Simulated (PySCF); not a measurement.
NMR shielding calculation of C₅H₇BCl₂

- system: C₅H₇BCl₂, SMILES CC=C=CCB(Cl)Cl
- method: GIAO PBE0/pcSseg-1 NMR shielding, non-relativistic, gas phase (PySCF 2.14.0)

The geometry comes from this level: PBE0-D3(BJ)/def2-SVP. Figures and captions count atoms from 1; the log counts them from 0 in places.

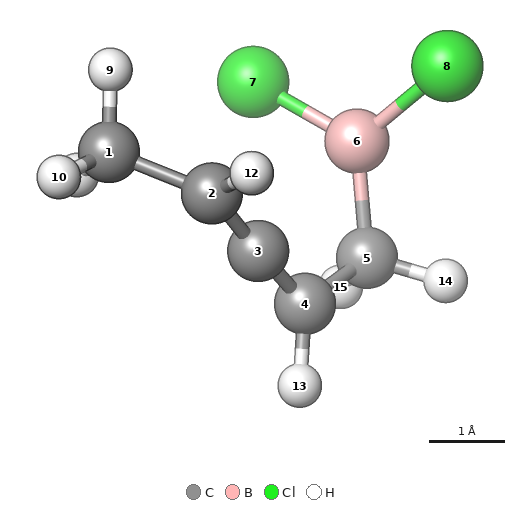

Fig. 1: The input geometry (ball-and-stick view, seen at a tilt; atoms are numbered from 1 in the order of the input).

The input:
```
{"job": {"kind": "nmr", "xc": "PBE0", "basis": "pcSseg-1", "pop": false}, "charge": 0, "multiplicity": 1}
C     -2.125162     1.285382    -0.092218
C     -1.568683    -0.018928     0.393301
C     -0.599889    -0.683879    -0.188838
C      0.420764    -1.291550    -0.745551
C      1.860957    -1.002221    -0.381826
B      1.930746     0.203186     0.621160
Cl     1.835562     1.856305     0.040197
Cl     2.083088    -0.052443     2.347903
H     -2.019483     2.061586     0.682998
H     -3.200754     1.196591    -0.316023
H     -1.606297     1.629714    -0.996921
H     -2.000777    -0.441085     1.311366
H      0.237783    -2.052043    -1.516449
H      2.323405    -1.904881     0.051954
H      2.422307    -0.760796    -1.301173
```

The first line tells a small driver script what to run in PySCF; the rest is the geometry in Å.

Run on 1 CPU thread, shared host.

Command:
```bash
OMP_NUM_THREADS=1 python <driver script> task.json out
```

Output:
```
coarse grid: 14104 points
cycle   1  E = -1139.2953298846  dE =  9.144e-01  |g| = 3.905e-01  |ddm| = 3.651e+00
cycle   2  E = -1139.2951801174  dE =  1.498e-04  |g| = 4.114e-01  |ddm| = 7.626e-01
cycle   3  E = -1139.3390946294  dE = -4.391e-02  |g| = 5.170e-02  |ddm| = 4.198e-01
cycle   4  E = -1139.3395202305  dE = -4.256e-04  |g| = 3.326e-02  |ddm| = 7.486e-02
cycle   5  E = -1139.3398040025  dE = -2.838e-04  |g| = 8.581e-03  |ddm| = 3.445e-02
cycle   6  E = -1139.3398214838  dE = -1.748e-05  |g| = 2.955e-03  |ddm| = 9.794e-03
cycle   7  E = -1139.3398237141  dE = -2.230e-06  |g| = 7.110e-04  |ddm| = 3.159e-03
final grid: 128344 points
cycle   8  E = -1139.3836670206  dE = -3.516e-05  |g| = 7.314e-03  |ddm| = 3.703e-02
cycle   9  E = -1139.3836642471  dE =  2.774e-06  |g| = 7.802e-03  |ddm| = 1.339e-02
cycle  10  E = -1139.3836799916  dE = -1.574e-05  |g| = 9.305e-04  |ddm| = 7.257e-03
cycle  11  E = -1139.3836801496  dE = -1.580e-07  |g| = 3.026e-04  |ddm| = 1.057e-03
cycle  12  E = -1139.3836801730  dE = -2.343e-08  |g| = 7.395e-05  |ddm| = 3.113e-04
cycle  13  E = -1139.3836801741  dE = -1.101e-09  |g| = 3.393e-05  |ddm| = 9.478e-05
cycle  14  E = -1139.3836801744  dE = -3.167e-10  |g| = 6.422e-06  |ddm| = 3.468e-05
```

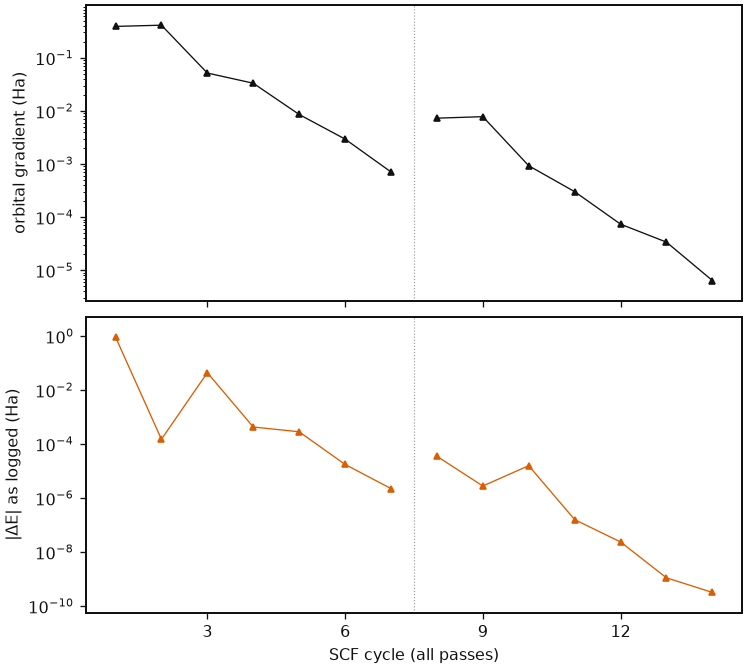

Fig. 2: Convergence of the self-consistent field: orbital gradient and size of the energy change against the SCF cycle. The dotted line marks the change from a coarse to the final integration grid. The first 7 cycles use a coarse grid, the final grid takes over at cycle 8, and the field converges after 14 cycles in all.

```
converged SCF energy = -1139.3836801744

GIAO shielding tensors (ppm)
atom      isotropic    diamagn.    paramagn.     s11        s22        s33       span
  0 C      167.442     248.138     -80.696    159.636    161.107    181.582     21.945
  1 C       88.757     260.160    -171.403      2.869    101.604    161.799    158.930
  2 C      -35.809     266.028    -301.837    -55.888    -50.332     -1.207     54.681
  3 C       91.916     258.762    -166.846     12.412    105.277    158.060    145.647
  4 C      153.469     253.451     -99.983    142.139    152.488    165.779     23.640
  5 B       34.694     190.037    -155.343    -12.403     31.328     85.157     97.559
  6 Cl     661.522    1148.953    -487.431    364.036    744.751    875.780    511.744
  7 Cl     643.053    1147.955    -504.902    332.928    732.980    863.251    530.323
  8 H       29.538      29.295       0.243     25.590     28.131     34.893      9.303
  9 H       29.508      27.457       2.051     25.175     26.875     36.474     11.299
 10 H       29.603      30.693      -1.090     25.883     29.572     33.355      7.472
 11 H       25.933      30.952      -5.019     23.209     26.990     27.599      4.391
 12 H       25.881      30.036      -4.155     22.491     26.341     28.812      6.320
 13 H       29.059      29.225      -0.166     25.634     27.954     33.588      7.954
 14 H       29.209      29.714      -0.505     26.180     27.659     33.789      7.609
```

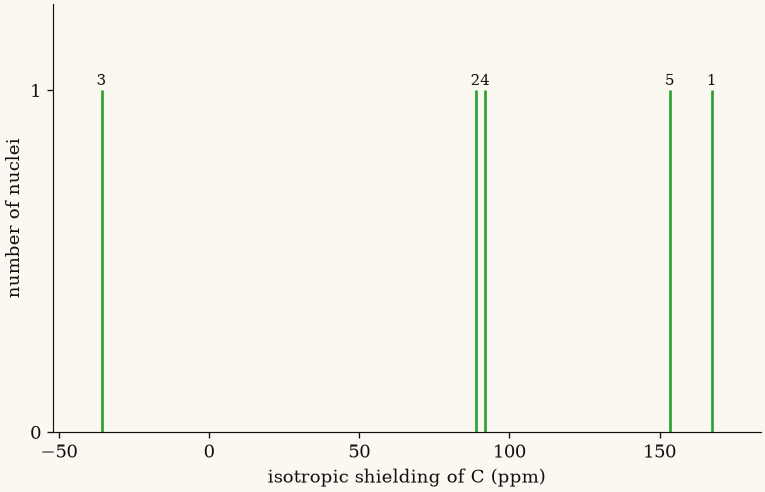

Fig. 3: Isotropic shieldings of the carbon nuclei in this fixed geometry, labelled by atom number; shielding grows to the right, so chemical shift grows to the left. The least shielded is C3 (−35.8 ppm), the most shielded C1 (167.4 ppm).

Results in brief:

- outcome: converged
- total energy: −1139.383680 hartree
- HOMO: −7.42 eV
- LUMO: −1.32 eV
- dipole moment: 1.15 D
- isotropic shielding, C: −35.8 to 167.4 ppm
- isotropic shielding, B: 34.7 ppm
- isotropic shielding, Cl: 643.1 to 661.5 ppm
- isotropic shielding, H: 25.9 to 29.6 ppm
- wall time: 20 s
- peak memory: 0.87 GiB

Hardware used: one thread of Arm Neoverse V2. The machine was shared with other jobs.
